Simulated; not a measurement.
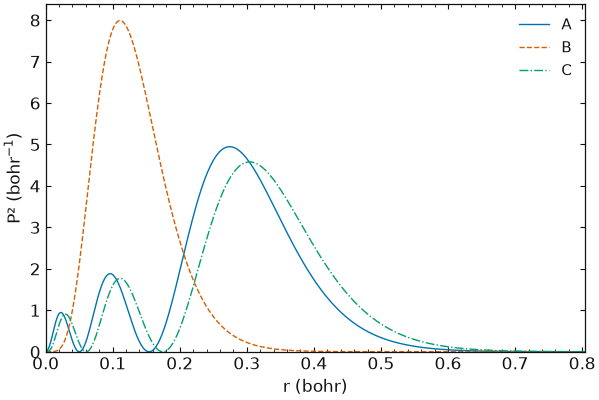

Am⁵⁰⁺ (Z = 95, 45 electrons); electrons: [Kr] 4d9 (4d3/2: 4, 4d5/2: 5). All numbers are computed, not measured: Dirac Kohn-Sham, PBE, spin-unpolarised, spherical densities, point nucleus (the in-house radial solver).

The plot shows the radial probability densities P² (large components) of 4p1/2, 3d5/2 and 4p3/2.

> Which curve belongs to which orbital?

A is 4p1/2; B is 3d5/2; C is 4p3/2. 3d5/2: outer maximum at 0.111 bohr, ⟨r⟩ = 0.133 bohr, 0 nodes, eigenvalue −6241 eV; 4p1/2: outer maximum at 0.274 bohr, ⟨r⟩ = 0.281 bohr, 2 nodes, eigenvalue −3569 eV; 4p3/2: outer maximum at 0.304 bohr, ⟨r⟩ = 0.309 bohr, 2 nodes, eigenvalue −3233 eV.

Run time: the run behind this took 0.15 s on one thread of Arm Neoverse N1. The host was shared with other jobs, which can slow a run.
